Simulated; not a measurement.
# Na6Ga: a trial structure relaxed

Aim: relax a trial structure of Na6Ga and see where it ends.

Method: DFT PBE, scalar-relativistic, plane waves, PAW.

1 further run of the same task is left out (it didn't finish).

## (1) The starting structure

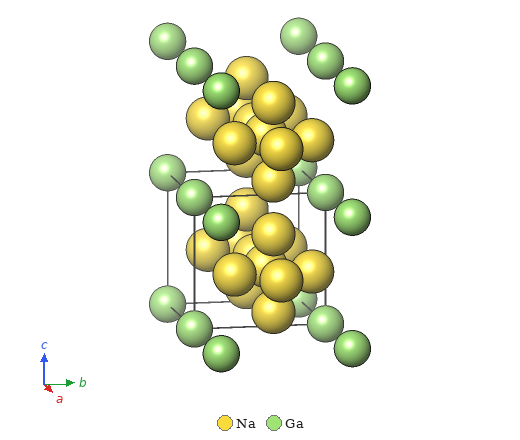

The starting structure, seen slightly off an axis (sodium yellow, gallium green). 2×1×2 cells are drawn. Atoms on the faces are drawn again on the opposite ones.

Coordinates:

```cif
data_structure
_symmetry_space_group_name_H-M 'Pm-3m'
_symmetry_Int_Tables_number 221
_cell_length_a 5.1345
_cell_length_b 5.1345
_cell_length_c 5.1345
_cell_angle_alpha 90.000
_cell_angle_beta 90.000
_cell_angle_gamma 90.000
_cell_volume 135.36
loop_
_atom_site_label
_atom_site_type_symbol
_atom_site_symmetry_multiplicity
_atom_site_Wyckoff_symbol
_atom_site_fract_x
_atom_site_fract_y
_atom_site_fract_z
_atom_site_occupancy
Na1 Na 6 f 0.20430 0.50000 0.50000 1
Ga1 Ga 1 a 0.00000 0.00000 0.00000 1
```

A structure generator made this guess: species swapped into a database cell of EuB6 (Pm-3m, No. 221), with Ga on the Eu sites and Na on the B sites. Lengths come from tabulated atomic sizes and are only a guess.

## (2) The guess as it stands, on a coarse mesh

Contents of input.yaml:

```yaml
crystal:
  lattice:
    - [5.13447896, 0.0, 0.0]
    - [0.0, 5.13447896, 0.0]
    - [0.0, 0.0, 5.13447896]
  atoms:
    - { symbol: Na, position: [0.2043, 0.5, 0.5] }
    - { symbol: Na, position: [0.5, 0.2043, 0.5] }
    - { symbol: Na, position: [0.7957, 0.5, 0.5] }
    - { symbol: Na, position: [0.5, 0.7957, 0.5] }
    - { symbol: Na, position: [0.5, 0.5, 0.2043] }
    - { symbol: Na, position: [0.5, 0.5, 0.7957] }
    - { symbol: Ga, position: [0.0, 0.0, 0.0] }
basis:
  ecutwfc: 420
kpoints:
  mp_grid: { grid: [4, 4, 4] }
hamiltonian:
  xc: pbe
scf:
  occupations: { method: gaussian, width: 0.1 }
  lower_state_search: "off"
output:
  forces: true
  stress: true
  eigenvalues: true
```

The run is started by

```
$ dft run input.yaml --threads 1 --pin off --max-ram 2048MiB --backend cpu --events-out ev --progress --plain --runs-dir out
```

Log, cut to the lines that bear on the results:

```text
Warning: RAYON_NUM_THREADS=1 ignored (pool sized by the plan → 1); use --threads N
[...]
Pseudopotentials: kind: paw
Pseudopotential: Na, paw, valence charge 9, recommended cutoff 420 eV (normal), Na.paw
Pseudopotential: Ga, paw, valence charge 13, recommended cutoff 420 eV (normal), Ga.paw
Functional definition: PBE
[...]
Crystal: 7 atoms, lattice volume = 135.360 Å³
Basis set: ecut = 420 eV, 2601 PW (Γ), exchange–correlation on 72×72×72 points (8 copies of the dense FFT grid, shifted against one another)
Bands: 41, of which v1, the nominal top of the filled ones, is band 34 counted from 1 (33 counted from 0)
Symmetry: 48 space group operations
Space group: Pm-3m (ITA 221), of the structure as read, at distance tolerance 5.1e-5 Å
k-points: 10 of 64
[...]
SCF iter   1: F=—  HF=-12685.316375 eV  |F-HF|=—  |Δ(HF+E_count)|=         —  Δρ=2.03e-2  dr2=2.07e0  ethr=1.77e-3  ⟨swp⟩=8.1  Hψ=1833  notcnv=0
[...]
SCF iter   9: F=-12684.774115 eV  HF=-12684.774115 eV  |F-HF|=2.44e-8  |Δ(HF+E_count)|=   3.98e-7  Δρ=6.51e-6  dr2=8.17e-8  ethr=1.49e-10  ⟨swp⟩=9.7  Hψ=1628  notcnv=0
[...]
SCF converged after 9 iterations
Free energy (F): -12684.774115 eV
[...]
E sigma→0 (E₀):  -12684.760962 eV
Entropy (-TS):   -0.026307 eV (-3.758 meV/atom)
Fermi energy:    6.644237 eV
[...]
--- Forces (eV/Å), atoms counted from 1 ---
  atom   1  Na    -5.12324417     0.00000000     0.00000000
  atom   2  Na    -0.00000000    -5.12324417     0.00000000
  atom   3  Na     5.12324417    -0.00000000     0.00000000
  atom   4  Na     0.00000000     5.12324417     0.00000000
  atom   5  Na    -0.00000000    -0.00000000    -5.12324417
  atom   6  Na     0.00000000    -0.00000000     5.12324417
  atom   7  Ga    -0.00000000     0.00000000     0.00000000
[...]
--- Stress (GPa, compression-positive) ---
       29.952464      -0.000000       0.000000
        0.000000      29.952464      -0.000000
        0.000000      -0.000000      29.952464
  P = ⅓ Tr σ = 29.9525 GPa (299.525 kbar)
--- Band table (eV; the first three rows and the last of 10) ---
[...]
```

Run time: 6.1 s. Hardware: 1 thread of Arm Neoverse N1, shared host; peak memory 0.35 GiB.

From the probe: pressure 30.0 GPa, largest force 5.12 eV/Å, gap on this mesh none (metal). A guess like this is first relaxed loosely on the coarse mesh.

## (3) A loose first relaxation

input.yaml: that of step 2 with these lines changed.

```diff
@@ -26 +26,6 @@
   eigenvalues: true
+relax:
+  adjacent_minimum: "off"
+  f_tol: 0.04
+  max_steps: 70
+  cell: { stress_tol: 0.4 }
```

The run is started by

```
$ dft run input.yaml --threads 1 --pin off --max-ram 2048MiB --backend cpu --events-out ev --progress --plain --runs-dir out
```

Log:

```text
Warning: RAYON_NUM_THREADS=1 ignored (pool sized by the plan → 1); use --threads N
Engine: dft, aarch64-unknown-linux-gnu
[... 4 set-up lines as earlier in the session ...]
  parameter kappa = 0.804
  parameter beta = 0.06672455060314922
  exchange = pbe_x(kappa = kappa, mu = beta*pi^2/3)
  correlation = pbe_c(beta = beta)
Crystal: 7 atoms, lattice volume = 135.360 Å³
Basis set: ecut = 420 eV, 2601 PW (Γ), exchange–correlation on 72×72×72 points (8 copies of the dense FFT grid, shifted against one another)
Bands: 41, of which v1, the nominal top of the filled ones, is band 34 counted from 1 (33 counted from 0)
[... 2 set-up lines as earlier in the session ...]
k-points: 10 of 64
Non-local potential: Na, projectors of the file, l = 0: 3, l = 1: 2, l = 2: 1
Non-local potential: Ga, projectors of the file, l = 0: 2, l = 1: 2, l = 2: 3, l = 3: 1
PAW form: soft (Blöchl's): semilocal exchange-correlation on the pseudo side does not see the compensation charge
PAW one-centre angular grid: Na, 110 points (default); XC on 64 Gauss nodes
PAW one-centre angular grid: Ga, 590 points (default); XC on 64 Gauss nodes
Initial density: superposition of atomic densities (neutral atoms: chi_scale 0, normalization atom), corrected by the library's trained network
Initial wavefunctions: pseudopotential atomic-orbital guess
Functional: x = pbe(κ = 0.804, μ = 0.2195149727645171), c = pbe(β = 0.06672455060314922)
SCF iter   1: F=—  HF=-12685.316374 eV  |F-HF|=—  |Δ(HF+E_count)|=         —  Δρ=2.03e-2  dr2=2.07e0  ethr=1.77e-3  ⟨swp⟩=8.1  Hψ=1833  notcnv=0
preconditioner: auto → Resta (q_TF=auto, 2.427 Å⁻¹)  ε∞=4.0  [insulator: Δε(μ)=0.100 eV  Ē_g=5.500 eV  σ=0.100 eV  W_gap=0.52  n_scr=26 (ndim 8)  ℏωp=9.6 eV  f_vac=0.000  D(μ)=2.42/eV (n_scr^D=18)  ε∞_Penn≈4.0]
SCF iter   2: F=—  HF=-12684.859663 eV  |F-HF|=—  |Δ(HF+E_count)|=   4.57e-1  Δρ=1.05e-2  dr2=3.35e-1  ethr=1.77e-3  ⟨swp⟩=2.5  Hψ=563  notcnv=0  defer=16
preconditioner: auto → Kerker (q_TF=auto, 2.427 Å⁻¹)  [metal: Δε(μ)=0.071 eV  Ē_g=5.356 eV  σ=0.100 eV  W_gap=0.38  n_scr=26 (ndim 8)  ℏωp=9.6 eV  f_vac=0.000  D(μ)=5.52/eV (n_scr^D=32)]
SCF iter   3: F=—  HF=-12684.785725 eV  |F-HF|=—  |Δ(HF+E_count)|=   7.39e-2  Δρ=4.18e-3  dr2=3.63e-2  ethr=5.00e-4  ⟨swp⟩=2.0  Hψ=556  notcnv=0  defer=16
SCF iter   4: F=—  HF=-12684.778215 eV  |F-HF|=—  |Δ(HF+E_count)|=   7.51e-3  Δρ=1.83e-3  dr2=6.53e-3  ethr=5.41e-5  ⟨swp⟩=2.0  Hψ=546  notcnv=0  defer=16
SCF iter   5: F=—  HF=-12684.775386 eV  |F-HF|=—  |Δ(HF+E_count)|=   2.83e-3  Δρ=6.65e-4  dr2=8.52e-4  ethr=9.75e-6  ⟨swp⟩=2.0  Hψ=493  notcnv=0  defer=16
SCF iter   6: F=—  HF=-12684.775276 eV  |F-HF|=—  |Δ(HF+E_count)|=   1.10e-4  Δρ=2.39e-4  dr2=1.63e-4  ethr=1.27e-6  ⟨swp⟩=2.0  Hψ=472  notcnv=0  defer=16
SCF iter   7: F=—  HF=-12684.775263 eV  |F-HF|=—  |Δ(HF+E_count)|=   1.31e-5  Δρ=6.19e-5  dr2=8.10e-6  ethr=2.43e-7  ⟨swp⟩=2.0  Hψ=492  notcnv=0  defer=16
SCF iter   8: F=—  HF=-12684.774115 eV  |F-HF|=—  |Δ(HF+E_count)|=   1.15e-3  Δρ=2.21e-5  dr2=7.51e-7  ethr=1.21e-8  ⟨swp⟩=2.0  Hψ=740  notcnv=0  defer=16
SCF iter   9: F=-12684.774115 eV  HF=-12684.774115 eV  |F-HF|=2.43e-8  |Δ(HF+E_count)|=   3.98e-7  Δρ=6.51e-6  dr2=8.15e-8  ethr=1.49e-10  ⟨swp⟩=9.7  Hψ=1629  notcnv=0
SCF 1 converged in 9 iterations: F = -12684.774115 eV  dr2 = 8.15e-8
relax step   1: F+E_penalty+E_count = -12684.77411505 eV  Δ(F+E_penalty+E_count) = +0.000e0 eV  max|allowed force component| = 5.123e0 eV/Å  Δτ_max = 0.0000 Å  P = +29.952 GPa  Ω = 135.360 Å³  (9 SCF iters, dr2 threshold 1.00e-7 eV, accepted)
[... from here on, the SCF cycles and remarks between the steps are left out ...]
relax step   2: F+E_penalty+E_count = -12688.21089286 eV  Δ(F+E_penalty+E_count) = -3.437e0 eV  max|allowed force component| = 3.803e0 eV/Å  Δτ_max = 0.0144 Å  P = +20.780 GPa  Ω = 154.824 Å³  energy of the carried Pulay correction = -1.808e-3 eV  (6 SCF iters, dr2 threshold 7.00e-7 eV, accepted)
relax step   3: F+E_penalty+E_count = -12691.87548132 eV  Δ(F+E_penalty+E_count) = -3.665e0 eV  max|allowed force component| = 9.241e-1 eV/Å  Δτ_max = 0.0925 Å  P = +12.242 GPa  Ω = 177.838 Å³  energy of the carried Pulay correction = -3.658e-3 eV  (7 SCF iters, dr2 threshold 7.00e-7 eV, accepted)
relax step   4: F+E_penalty+E_count = -12693.44423882 eV  Δ(F+E_penalty+E_count) = -1.569e0 eV  max|allowed force component| = 1.353e-1 eV/Å  Δτ_max = 0.0238 Å  P = +7.175 GPa  Ω = 202.656 Å³  energy of the carried Pulay correction = -5.377e-3 eV  (8 SCF iters, dr2 threshold 7.00e-7 eV, accepted)
relax step   5: F+E_penalty+E_count = -12694.24277315 eV  Δ(F+E_penalty+E_count) = -7.985e-1 eV  max|allowed force component| = 1.089e-1 eV/Å  Δτ_max = 0.0037 Å  P = +2.295 GPa  Ω = 229.645 Å³  energy of the carried Pulay correction = -6.989e-3 eV  (7 SCF iters, dr2 threshold 7.00e-7 eV, accepted)
relax step   6: F+E_penalty+E_count = -12694.32804569 eV  Δ(F+E_penalty+E_count) = -8.527e-2 eV  max|allowed force component| = 9.493e-2 eV/Å  Δτ_max = 0.0062 Å  P = -0.656 GPa  Ω = 245.260 Å³  energy of the carried Pulay correction = -7.822e-3 eV  (6 SCF iters, dr2 threshold 7.00e-7 eV, accepted)
relax step   7: F+E_penalty+E_count = -12694.33608845 eV  Δ(F+E_penalty+E_count) = -8.043e-3 eV  max|allowed force component| = 3.716e-2 eV/Å  Δτ_max = 0.0026 Å  P = +0.035 GPa  Ω = 241.835 Å³  energy of the carried Pulay correction = -7.645e-3 eV  (5 SCF iters, dr2 threshold 7.00e-7 eV, accepted)
relax step   8: F+E_penalty+E_count = -12695.12255002 eV  Δ(F+E_penalty+E_count) = -7.865e-1 eV  max|allowed force component| = 3.759e-2 eV/Å  Δτ_max = 0.0000 Å  P = +4.743 GPa  Ω = 241.835 Å³  stress off target by 4.74e0 GPa  SCF on the basis re-selected at this cell (its energy is not comparable with the rows above)  (9 SCF iters)
relax step   9: F+E_penalty+E_count = -12695.77165573 eV  Δ(F+E_penalty+E_count) = -6.491e-1 eV  max|allowed force component| = 1.295e-2 eV/Å  Δτ_max = 0.0133 Å  P = +3.376 GPa  Ω = 267.731 Å³  energy of the carried Pulay correction = -1.600e-3 eV  (6 SCF iters, dr2 threshold 7.00e-7 eV, accepted)
relax step  10: F+E_penalty+E_count = -12696.31905691 eV  Δ(F+E_penalty+E_count) = -5.474e-1 eV  max|allowed force component| = 7.606e-2 eV/Å  Δτ_max = 0.0043 Å  P = +2.114 GPa  Ω = 300.159 Å³  energy of the carried Pulay correction = -3.700e-3 eV  (7 SCF iters, dr2 threshold 7.00e-7 eV, accepted)
relax step  11: F+E_penalty+E_count = -12696.65588467 eV  Δ(F+E_penalty+E_count) = -3.368e-1 eV  max|allowed force component| = 1.888e-1 eV/Å  Δτ_max = 0.0388 Å  P = +1.189 GPa  Ω = 335.053 Å³  energy of the carried Pulay correction = -5.574e-3 eV  (7 SCF iters, dr2 threshold 7.00e-7 eV, accepted)
relax step  12: F+E_penalty+E_count = -12696.79405412 eV  Δ(F+E_penalty+E_count) = -1.382e-1 eV  max|allowed force component| = 4.908e-2 eV/Å  Δτ_max = 0.0140 Å  P = -0.069 GPa  Ω = 372.607 Å³  energy of the carried Pulay correction = -7.259e-3 eV  (7 SCF iters, dr2 threshold 7.00e-7 eV, accepted)
relax step  13: F+E_penalty+E_count = -12696.79557465 eV  Δ(F+E_penalty+E_count) = -1.521e-3 eV  max|allowed force component| = 3.884e-3 eV/Å  Δτ_max = 0.0050 Å  P = +0.006 GPa  Ω = 370.868 Å³  energy of the carried Pulay correction = -7.188e-3 eV  (6 SCF iters, dr2 threshold 1.51e-7 eV, accepted)
relax step  14: F+E_penalty+E_count = -12696.96054683 eV  Δ(F+E_penalty+E_count) = -1.650e-1 eV  max|allowed force component| = 2.720e-3 eV/Å  Δτ_max = 0.0000 Å  P = +0.834 GPa  Ω = 370.868 Å³  stress off target by 8.34e-1 GPa  SCF on the basis re-selected at this cell (its energy is not comparable with the rows above)  (10 SCF iters)
relax step  15: F+E_penalty+E_count = -12697.08302596 eV  Δ(F+E_penalty+E_count) = -1.225e-1 eV  max|allowed force component| = 2.704e-2 eV/Å  Δτ_max = 0.0123 Å  P = +0.514 GPa  Ω = 400.847 Å³  energy of the carried Pulay correction = -1.066e-3 eV  (7 SCF iters, dr2 threshold 7.00e-7 eV, accepted)
relax step  16: F+E_penalty+E_count = -12697.16678174 eV  Δ(F+E_penalty+E_count) = -8.376e-2 eV  max|allowed force component| = 7.505e-4 eV/Å  Δτ_max = 0.0074 Å  P = +0.142 GPa  Ω = 444.192 Å³  energy of the carried Pulay correction = -2.822e-3 eV  (8 SCF iters, dr2 threshold 6.62e-7 eV, accepted)
relax step  17: F+E_penalty+E_count = -12697.17479529 eV  Δ(F+E_penalty+E_count) = -8.014e-3 eV  max|allowed force component| = 1.223e-4 eV/Å  Δτ_max = 0.0045 Å  P = +0.002 GPa  Ω = 463.780 Å³  energy of the carried Pulay correction = -3.525e-3 eV  (9 SCF iters, accepted)
relax step  18: F+E_penalty+E_count = -12697.18235381 eV  Δ(F+E_penalty+E_count) = -7.559e-3 eV  max|allowed force component| = 6.719e-5 eV/Å  Δτ_max = 0.0000 Å  P = +0.049 GPa  Ω = 463.780 Å³  stress off target by 4.86e-2 GPa  SCF on the basis re-selected at this cell (its energy is not comparable with the rows above)  (10 SCF iters)
basis re-selected at this cell: Δ(F+E_penalty+E_count) = -7.559e-3 eV, ΔP = +0.047 GPa vs the last step (what re-selecting the basis moved, of the pressure what is left beyond the Pulay correction that the steps carried, after the strain that the cell walked since its last selection, with what the two solves' SCF thresholds leave and, on support functions, any second-order correction that the steps lacked; it is no measure of the basis error at this ecutwfc). The dense FFT grid was sized anew with the basis: this SCF ran on 54×54×54 points, the steps before it on 50×50×50, so part of this shift can come from that change (see relax.cell in the input reference). This SCF's stress stands 4.86e-2 GPa from its target on what of the cell is left free (relax.cell.stress_tol is 4.00e-1 GPa) and its largest allowed force component is 6.72e-5 eV/Å (relax.f_tol is 4.00e-2 eV/Å): within both
SCF converged after 10 iterations
Free energy (F): -12697.182354 eV
Harris-Foulkes:  -12697.182354 eV  (|F-HF|=3.84e-10)
Internal energy: -12697.153648 eV  (E = F + TS)
E sigma→0 (E₀):  -12697.168001 eV
Entropy (-TS):   -0.028706 eV (-4.101 meV/atom)
Fermi energy:    -0.070606 eV
--- Per-component energies (eV) ---
  E_band       = -1741.094756
  E_kinetic    = 830.437479
  E_local      = -13214.982582  (includes V_loc(G=0)·N_el)
  E_nonlocal   = 1110.647989
  E_hartree    = 5259.420238
  E_xc         = -294.747107
  E_vxc        = -346.919270  (∫ρ·V_xc dr)
  E_paw        = -3560.885262  (= ΣΔE_a)
  E_vpaw       = -639.117477  (= ΣTr[D̂ρ^β])
  E_aug_tail   = -0.000302  (compensation charges beyond the density's cutoff)
  E_ewald      = -2827.044102
  E_smearing   = -0.028706  (= −TS)
  E_closure    = -0.000000  (closes the sum)
  Σ components = -12697.182354   (vs F -12697.182354, Δ=0.00e0)
--- Forces (eV/Å), atoms counted from 1 ---
  atom   1  Na    -0.00006719     0.00000000     0.00000000
  atom   2  Na    -0.00000000    -0.00006719     0.00000000
  atom   3  Na     0.00006719    -0.00000000    -0.00000000
  atom   4  Na     0.00000000     0.00006719    -0.00000000
  atom   5  Na    -0.00000000    -0.00000000    -0.00006719
  atom   6  Na     0.00000000     0.00000000     0.00006719
  atom   7  Ga     0.00000000     0.00000000     0.00000000
  max |Σ_I F_I| component: 6.93e-18 eV/Å
--- Stress (GPa, compression-positive) ---
        0.048584      -0.000000       0.000000
       -0.000000       0.048584       0.000000
        0.000000       0.000000       0.048584
  P = ⅓ Tr σ = 0.0486 GPa (0.486 kbar)
--- Band table (eV; the first three rows and the last of 10) ---
  k-point 0: bands = ["-53.4873", "-53.4832", "-53.4832", "-53.4789", "-53.4789", "-53.4789", "-25.4870", "-25.4415", "-25.4415", "-25.4147", "-25.4147", "-25.4147", "-25.4087", "-25.4087", "-25.4087", "-25.3997", "-25.3997", "-25.3997", "-25.3793", "-25.3793", "-25.3793", "-25.3731", "-25.3731", "-25.3731", "-16.5097", "-16.5097", "-16.5097", "-16.5097", "-16.5097", "-6.1212", "-2.4158", "-0.1416", "-0.1416", "-0.1416", "0.3522", "0.3522", "0.8052", "0.9634", "0.9634", "0.9634", "2.6694"]
[... 3 lines left out ...]
--- Relaxed structure (15 steps of the walk, 15 accepted, 3 SCFs on fresh bases) ---
  F+E_penalty+E_count = -12697.18235381 eV   max|allowed force component| = 6.719e-5 eV/Å   (the final SCF, on the basis selected at the relaxed cell)
  cell:  # Å, volume = 463.7801 Å³
    - [7.740529894026138, 5.6172956711294374e-33, 2.439511262890499e-33]
    - [7.832115107174759e-33, 7.740529894026139, -7.703719777548942e-34]
    - [2.953092581393762e-33, -7.703719777548942e-34, 7.740529894026138]
  atoms:
    - { symbol: Na, position: [0.19378014345976943, 0.5, 0.49999999999999994] }
    - { symbol: Na, position: [0.49999999999999994, 0.19378014345976946, 0.49999999999999994] }
    - { symbol: Na, position: [0.8062198565402312, 0.5, 0.49999999999999994] }
    - { symbol: Na, position: [0.49999999999999994, 0.8062198565402313, 0.49999999999999994] }
    - { symbol: Na, position: [0.49999999999999994, 0.5, 0.19378014345976943] }
    - { symbol: Na, position: [0.49999999999999994, 0.5, 0.8062198565402312] }
    - { symbol: Ga, position: [-1.737554109932374e-18, -6.033173992820731e-19, -4.343885274830931e-19] }
```

It took 3.3 min on 1 thread of Arm Neoverse N1, shared host; peak memory 0.6 GiB.

The steps of the relaxation:

```
step  E - E(step 1) (eV/cell)  largest force component (eV/Å)  pressure (GPa)  volume (Å³)
   1                   0.0000                          5.1232           29.95       135.36
   2                  -3.4368                          3.8025           20.78       154.82
   3                  -7.1014                          0.9241           12.24       177.84
   4                  -8.6701                          0.1353            7.18       202.66
   5                  -9.4687                          0.1089            2.30       229.65
   6                  -9.5539                          0.0949           -0.66       245.26
   7                  -9.5620                          0.0372            0.04       241.84
   8                 -10.3484                          0.0376            4.74       241.84
   9                 -10.9975                          0.0129            3.38       267.73
  10                 -11.5449                          0.0761            2.11       300.16
  11                 -11.8818                          0.1888            1.19       335.05
  12                 -12.0199                          0.0491           -0.07       372.61
  13                 -12.0215                          0.0039            0.01       370.87
  14                 -12.1864                          0.0027            0.83       370.87
  15                 -12.3089                          0.0270            0.51       400.85
  16                 -12.3927                          0.0008            0.14       444.19
  17                 -12.4007                          0.0001            0.00       463.78
  18                 -12.4082                          0.0001            0.05       463.78
```

Step 1 is the start. Steps 8, 14, 18 each repeat the geometry before them on a plane-wave basis chosen anew, so the energy can jump there without any move.

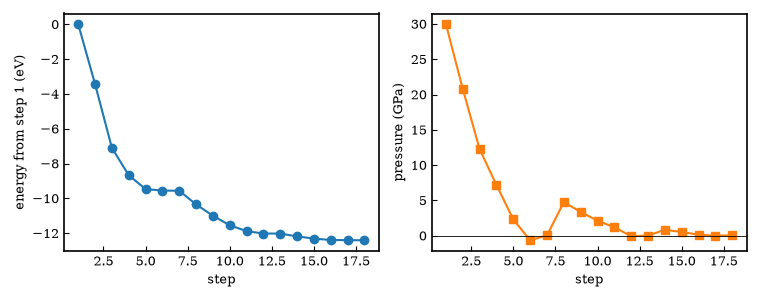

Energy and pressure along the relaxation.

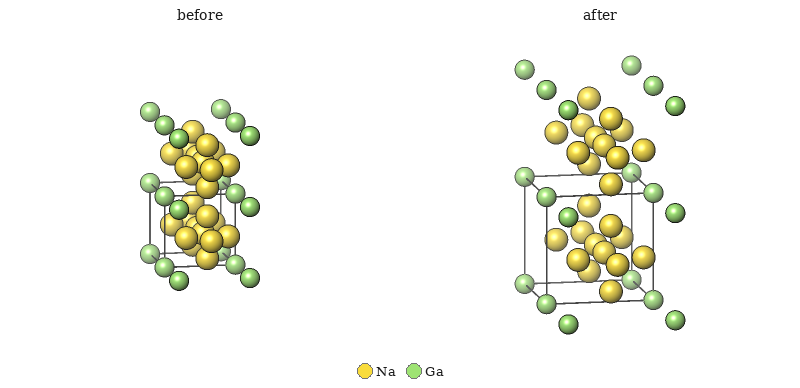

The structure before (left) and after (right) the relaxation, drawn at the same scale.

|  | before | after | change |
| --- | --- | --- | --- |
| a (Å) | 5.134 | 7.741 | +50.8 % |
| b (Å) | 5.134 | 7.741 | +50.8 % |
| c (Å) | 5.134 | 7.741 | +50.8 % |
| volume (Å³/atom) | 19.34 | 66.25 | +242.6 % |
| shortest distance (Å) | 2.098 | 3.000 | +43.0 % |
| space group (0.01 Å) | Pm-3m | Pm-3m | same |

The run keeps the 48 symmetry operations of the start, so it could not have lowered the symmetry.

(Part 1 of 2 ends here.)
